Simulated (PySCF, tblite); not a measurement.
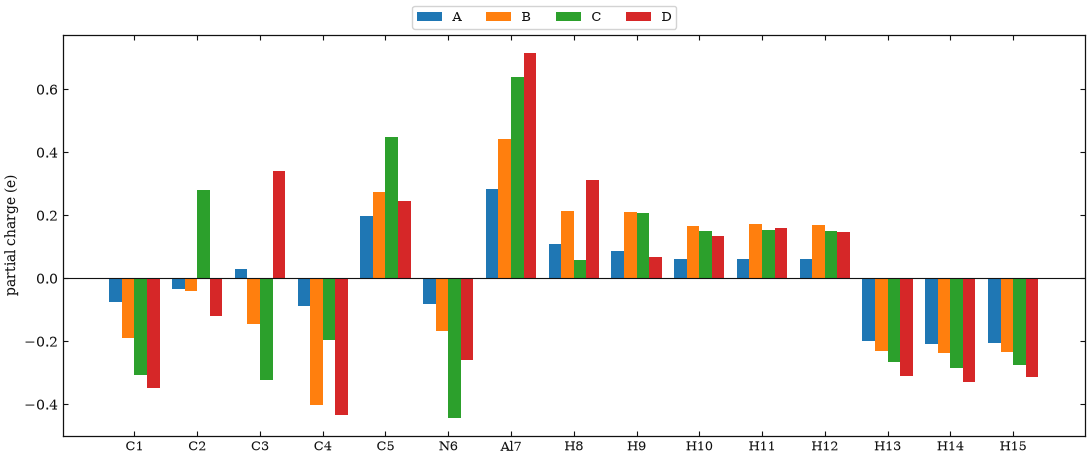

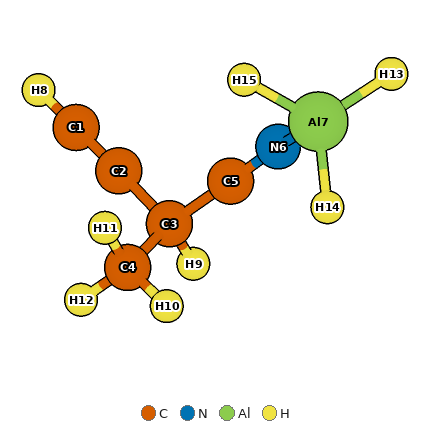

Atomic charges of C₅H₈AlN, SMILES C#C[C@H](C)C#[N+][AlH3-], singlet by 4 schemes, PBE0/pcSseg-1 with PySCF 2.14.0, at a GFN2-xTB geometry (a minimum by its frequencies).

### The schemes are ESP fit, Hirshfeld, IAO and Mulliken. Which series is which?

A: Hirshfeld (C3 0.03 e); B: IAO (C3 −0.15 e); C: Mulliken (C3 −0.32 e); D: ESP fit (C3 0.34 e).

Note: the tight-binding geometry is rougher than a DFT one and adds to the error.

This (inputs of 15 atoms) took 41 s, on one thread of Arm Neoverse N1. The hosts were shared, so the times are rough.
